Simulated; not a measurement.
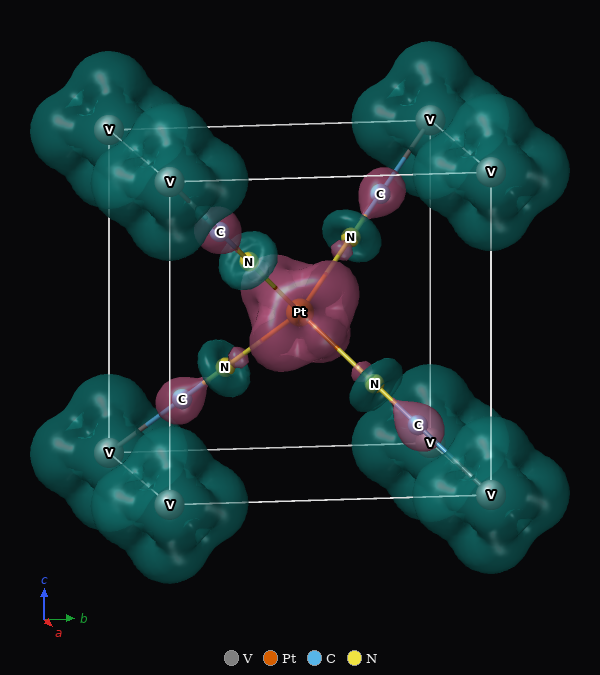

The picture shows: VPtC4N4. Isosurfaces of the magnetisation density (up minus down) at +0.03 (teal) and −0.03 e/Å³ (pink), seen slightly off an axis. Sticks mark near contacts.

Space group P-43m; a structure generated by program, which may or may not match a known phase; spin-polarised.

Theory: DFT PBE, scalar-relativistic, plane waves, PAW.

Core electrons are frozen (PAW), and the valence fields are smoothed inside the atomic spheres.

Q: Describe the spin distribution.

A: The largest spin moments sit on V: +1.1 μB; Pt: −0.4 μB in one cell of 10 atoms: ferrimagnetic (opposed moments on unlike sites) in this solution. The cell of the calculation (10 atoms) carries 1.0 μB of net spin moment.

Run time: the run behind this (10 atoms in its input, 2 SCF iterations) took 5.1 min (wall time) on one thread of Intel Xeon Platinum 8488C (Sapphire Rapids), with a peak memory of 1.2 GiB. The host was shared, and the program was a development build.
